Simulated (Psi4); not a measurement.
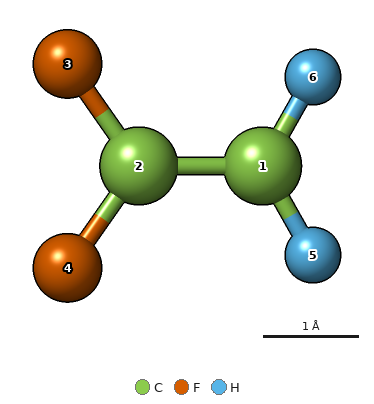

Fig. 1: The input geometry (ball-and-stick view, seen on its broad side; atoms are numbered from 1 in the order of the input). Bond lengths as drawn: C–C 1.31 Å, C–F 1.31 Å and C–H 1.08 Å.

# C₂H₂F₂: single-point calculation

C₂H₂F₂, computed with PBE0/def2-SVP, RKS (Psi4 1.11).

The geometry comes from this level: PBE0-D4/def2-TZVP.

The input (c2h2f2.py)
```python
import psi4

psi4.set_memory(1600000000)
psi4.set_num_threads(1)
psi4.set_output_file('c2h2f2.out', False)

with open('c2h2f2.xyz') as f:
    atoms = ''.join(f.readlines()[2:])
mol = psi4.geometry('0 1\n' + atoms + 'symmetry c1\nno_reorient\nno_com')

psi4.set_options({
    'basis': 'def2-SVP',
    'puream': True,
    'e_convergence': 1e-09,
    'd_convergence': 1e-08,
    'scf_type': 'pk',
    'dft_radial_points': 99,
    'dft_spherical_points': 590,
})

e, wfn = psi4.energy("pbe0", molecule=mol, return_wfn=True)
psi4.oeprop(wfn, "MULLIKEN_CHARGES", "QUADRUPOLE", "DIPOLE", title="PBE0")
print(f'total energy {e:.8f} hartree = {e * 27.211386:.5f} eV')
for k, v in sorted(psi4.core.scalar_variables().items()):
    print(f'{k:45s} {v:18.10f}')
```

File c2h2f2.xyz
```
6
C2H2F2
C     -0.115900     0.471000    -0.544400
C      0.105000    -0.394600     0.420100
F     -0.454900    -0.363600     1.607600
F      0.919200    -1.422100     0.343000
H      0.394200     0.360600    -1.488400
H     -0.805600     1.284800    -0.384200
```

Hardware: 1 thread of INTEL XEON PLATINUM @ 2.30GHz (Emerald Rapids), 24 GiB of memory available, shared host.

Command:
```bash
python c2h2f2.py
```

Output
```
Psi4 1.11 release

   => Loading Basis Set <=

    Name: DEF2-SVP
    Role: ORBITAL
    Keyword: BASIS

         ---------------------------------------------------------
                                   SCF
                              RKS Reference
                        1 Threads,   1525 MiB Core
         ---------------------------------------------------------

  ==> Geometry <==

    Molecular point group: c1
    Full point group: C1

    Geometry (in Angstrom), charge = 0, multiplicity = 1:

       Center              X                  Y                   Z               Mass
    ------------   -----------------  -----------------  -----------------  -----------------
         C           -0.115900000000     0.471000000000    -0.544400000000    12.000000000000
         C            0.105000000000    -0.394600000000     0.420100000000    12.000000000000
         F           -0.454900000000    -0.363600000000     1.607600000000    18.998403162730
         F            0.919200000000    -1.422100000000     0.343000000000    18.998403162730
         H            0.394200000000     0.360600000000    -1.488400000000     1.007825032230
         H           -0.805600000000     1.284800000000    -0.384200000000     1.007825032230

  Running in c1 symmetry.

  Rotational constants: A =      0.37016  B =      0.20509  C =      0.13197 [cm^-1]
  Rotational constants: A =  11097.03731  B =   6148.52596  C =   3956.43136 [MHz]
  Nuclear repulsion =  118.253191627133290

  Charge       = 0
  Multiplicity = 1
  Electrons    = 32
  Nalpha       = 16
  Nbeta        = 16

  ==> Algorithm <==

  SCF Algorithm Type is PK.
  DIIS enabled.
  MOM disabled.
  Fractional occupation disabled.
  Guess Type is SAD.
  Energy threshold   = 1.00e-09
  Density threshold  = 1.00e-08
  Integral threshold = 1.00e-12

  ==> Primary Basis <==

  Basis Set: DEF2-SVP
    Blend: DEF2-SVP
    Number of shells: 30
    Number of basis functions: 66
    Number of Cartesian functions: 70
    Spherical Harmonics?: true
    Max angular momentum: 2

  ==> DFT Potential <==

   => LibXC <=

    Version 7.1.2

   => Composite Functional: PBE0 <=

    PBE0 Hyb-GGA Exchange-Correlation Functional

    Deriv               =              1
    GGA                 =           TRUE
    Meta                =          FALSE

    Exchange Hybrid     =           TRUE
    MP2 Hybrid          =          FALSE

   => Exchange Functionals <=

    0.7500   Perdew, Burke & Ernzerhof

   => Exact (HF) Exchange <=

    0.2500               HF

   => Correlation Functionals <=

    1.0000   Perdew, Burke & Ernzerhof

   => LibXC Density Thresholds  <==

    XC_HYB_GGA_XC_PBEH:  1.00E-15

   => Molecular Quadrature <=

    Radial Scheme          =       TREUTLER
    Pruning Scheme         =           NONE
    Nuclear Scheme         =       TREUTLER

    Blocking Scheme        =         OCTREE
    BS radius alpha        =              1
    Pruning alpha          =              1
    Radial Points          =             99
    Spherical Points       =            590
    Total Points           =         334358
    Total Blocks           =           2451
    Max Points             =            256
    Max Functions          =             65
    Weights Tolerance      =       1.00E-15

  ==> Integral Setup <==

  Using in-core PK algorithm.
   Calculation information:
      Number of atoms:                   6
      Number of AO shells:              30
      Number of primitives:             58
      Number of atomic orbitals:        70
      Number of basis functions:        66

      Integral cutoff                 1.00e-12
      Number of threads:                 1

  Performing in-core PK
  Using 4890732 doubles for integral storage.
  We computed 105297 shell quartets total.
  Whereas there are 108345 unique shell quartets.

  ==> DiskJK: Disk-Based J/K Matrices <==

    J tasked:                  Yes
    K tasked:                  Yes
    wK tasked:                  No
    Memory [MiB]:              602
    Schwarz Cutoff:          1E-12

  Cached 100.0% of DFT collocation blocks in 0.529 [GiB].

  Minimum eigenvalue in the overlap matrix is 2.5144789447E-03.
  Reciprocal condition number of the overlap matrix is 5.3451092054E-04.
    Using symmetric orthogonalization.

  ==> Pre-Iterations <==

  SCF Guess: Superposition of Atomic Densities via on-the-fly atomic UHF (no occupation information).

   -------------------------
    Irrep   Nso     Nmo
   -------------------------
     A         66      66
   -------------------------
    Total      66      66
   -------------------------

  ==> Iterations <==

                        Total Energy        Delta E     RMS |[F,P]|

   @RKS iter SAD:  -276.25919897986176   -2.76259e+02   0.00000e+00
   @RKS iter   1:  -276.39315170723989   -1.33953e-01   9.11863e-03 ADIIS/DIIS
   @RKS iter   2:  -276.28428733489699    1.08864e-01   1.08159e-02 ADIIS/DIIS
   @RKS iter   3:  -276.56523900320025   -2.80952e-01   2.09754e-03 ADIIS/DIIS
   @RKS iter   4:  -276.57460198967192   -9.36299e-03   2.95230e-04 ADIIS/DIIS
   @RKS iter   5:  -276.57472739016254   -1.25400e-04   1.01465e-04 ADIIS/DIIS
   @RKS iter   6:  -276.57474247818863   -1.50880e-05   3.12238e-05 DIIS
   @RKS iter   7:  -276.57474400198294   -1.52379e-06   3.28190e-06 DIIS
   @RKS iter   8:  -276.57474402385782   -2.18749e-08   4.59937e-07 DIIS
   @RKS iter   9:  -276.57474402430216   -4.44345e-10   6.35467e-08 DIIS
   @RKS iter  10:  -276.57474402431041   -8.24230e-12   6.84452e-09 DIIS
  Energy and wave function converged.

  ==> Post-Iterations <==

   Electrons on quadrature grid:
      Ntotal   =   32.0000002474 ; deviation = 2.474e-07

    Orbital Energies [Eh]
    ---------------------

    Doubly Occupied:

       1A    -24.815297     2A    -24.815156     3A    -10.404933
       4A    -10.241333     5A     -1.314128     6A     -1.247883
       7A     -0.804298     8A     -0.662448     9A     -0.604928
      10A     -0.549703    11A     -0.542922    12A     -0.468141
      13A     -0.464301    14A     -0.452842    15A     -0.429319
      16A     -0.281965

    Virtual:

      17A      0.028101    18A      0.103575    19A      0.110175
      20A      0.166610    21A      0.226944    22A      0.312804
      23A      0.410894    24A      0.476599    25A      0.495788
      26A      0.521638    27A      0.547334    28A      0.571251
      29A      0.663941    30A      0.695855    31A      0.785290
      32A      0.817497    33A      1.123657    34A      1.138755
      35A      1.201636    36A      1.217155    37A      1.221993
      38A      1.369586    39A      1.410281    40A      1.441566
      41A      1.571071    42A      1.614836    43A      1.636233
      44A      1.696680    45A      1.778218    46A      1.779879
      47A      1.874500    48A      1.931141    49A      1.988563
      50A      2.220831    51A      2.262687    52A      2.331387
      53A      2.393147    54A      2.650536    55A      2.898259
      56A      2.926519    57A      3.032591    58A      3.040998
      59A      3.058930    60A      3.077373    61A      3.292331
      62A      3.322713    63A      3.364998    64A      3.665352
      65A      3.806531    66A      3.981703

    Final Occupation by Irrep:
              A
    DOCC [    16 ]
    NA   [    16 ]
    NB   [    16 ]

  @RKS Final Energy:  -276.57474402431041

   => Energetics <=

    Nuclear Repulsion Energy =            118.2531916271332904
    One-Electron Energy =                -616.0463695251662557
    Two-Electron Energy =                 245.6385730297622558
    DFT Exchange-Correlation Energy =     -24.4201391560396566
    Empirical Dispersion Energy =           0.0000000000000000
    VV10 Nonlocal Energy =                  0.0000000000000000
    Total Energy =                       -276.5747440243104052

Computation Completed

Properties will be evaluated at   0.000000,   0.000000,   0.000000 [a0]

Properties computed using the SCF density matrix

 Multipole Moments:

 ------------------------------------------------------------------------------------
     Multipole            Electronic (a.u.)      Nuclear  (a.u.)        Total (a.u.)
 ------------------------------------------------------------------------------------

 L = 1.  Multiply by 2.5417464519 to convert [e a0] to [Debye]
 Dipole X            :         -7.0665758            6.9955771           -0.0709987
 Dipole Y            :         26.6728606          -26.3947497            0.2781110
 Dipole Z            :        -28.5367568           28.2268391           -0.3099177
 Magnitude           :                                                    0.4224162

 ------------------------------------------------------------------------------------

	total time  =          6 seconds =       0.10 minutes

Properties will be evaluated at   0.000000,   0.000000,   0.000000 [a0]

Properties computed using the PBE0 density matrix

 Multipole Moments:

 ------------------------------------------------------------------------------------
     Multipole            Electronic (a.u.)      Nuclear  (a.u.)        Total (a.u.)
 ------------------------------------------------------------------------------------

 L = 1.  Multiply by 2.5417464519 to convert [e a0] to [Debye]
 Dipole X            :         -7.0665758            6.9955771           -0.0709987
 Dipole Y            :         26.6728606          -26.3947497            0.2781110
 Dipole Z            :        -28.5367568           28.2268391           -0.3099177
 Magnitude           :                                                    0.4224162

 L = 2.  Multiply by 1.3450342976 to convert [e a0^2] to [Debye ang]
 Quadrupole XX       :        -53.5466696           37.2029810          -16.3436886
 Quadrupole XY       :         41.8354788          -41.9426988           -0.1072200
 Quadrupole XZ       :         11.9803595          -12.0633490           -0.0829895
 Quadrupole YY       :       -100.0097841           83.6957774          -16.3140068
 Quadrupole YZ       :         47.1701428          -47.1886695           -0.0185267
 Quadrupole ZZ       :       -121.6540871          105.4118246          -16.2422625
 Traceless XX        :         38.1901774          -38.2338800           -0.0437026
 Traceless YY        :         -8.2729372            8.2589164           -0.0140208
 Traceless ZZ        :        -29.9172402           29.9749636            0.0577234

 ------------------------------------------------------------------------------------
  Mulliken Charges: (a.u.)
   Center  Symbol    Alpha    Beta     Spin     Total
       1     C     3.10203  3.10203  0.00000 -0.20406
       2     C     2.81183  2.81183  0.00000  0.37635
       3     F     4.58190  4.58190  0.00000 -0.16379
       4     F     4.58190  4.58190  0.00000 -0.16380
       5     H     0.46118  0.46118  0.00000  0.07764
       6     H     0.46117  0.46117  0.00000  0.07766

   Total alpha = 16.00000, Total beta = 16.00000, Total charge = -0.00000
```

Standard output
```
total energy -276.57474402 hartree = -7525.98212 eV
CURRENT ENERGY                                   -276.5747440243
CURRENT REFERENCE ENERGY                         -276.5747440243
DD SOLVATION ENERGY                                 0.0000000000
DFT FUNCTIONAL TOTAL ENERGY                      -276.5747440243
DFT TOTAL ENERGY                                 -276.5747440243
DFT VV10 ENERGY                                     0.0000000000
DFT XC ENERGY                                     -24.4201391560
GRID ELECTRONS ALPHA                               16.0000001237
GRID ELECTRONS BETA                                16.0000001237
GRID ELECTRONS TOTAL                               32.0000002474
NUCLEAR REPULSION ENERGY                          118.2531916271
ONE-ELECTRON ENERGY                              -616.0463695252
PCM POLARIZATION ENERGY                             0.0000000000
PE ENERGY                                           0.0000000000
SCF ITERATION ENERGY                             -276.5747440243
SCF ITERATIONS                                     10.0000000000
SCF TOTAL ENERGY                                 -276.5747440243
TWO-ELECTRON ENERGY                               245.6385730298
XC GRID RADIAL POINTS                              99.0000000000
XC GRID SPHERICAL POINTS                          590.0000000000
XC GRID TOTAL POINTS                           334358.0000000000
```

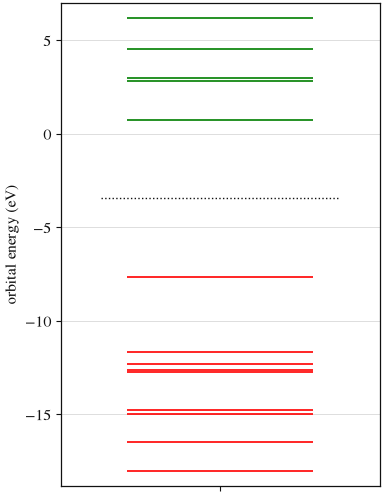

Fig. 2: Orbital energies near the frontier; the dotted line parts filled from empty levels, and levels within 0.02 eV of each other stand side by side. Highest filled −7.67 eV, lowest empty 0.76 eV, 8.43 eV apart.

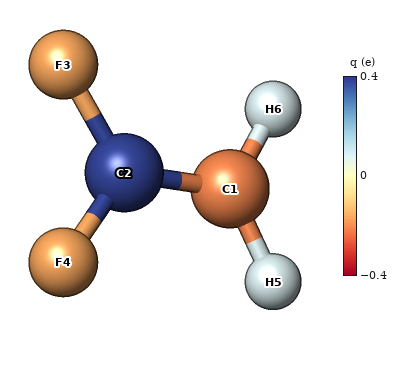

Fig. 3: Mulliken charges, as the colour of each atom (ball-and-stick view, seen at a tilt; atoms are numbered from 1 in the order of the input). By element: C −0.20 to +0.38, F −0.16 and H +0.08 e.

Results in brief

- outcome: converged
- total energy: −276.574744 hartree
- basis functions: 66
- HOMO: −7.67 eV
- LUMO: 0.76 eV
- dipole moment: 1.07 D
- wall time: 7.2 s
- peak memory: 0.8 GiB
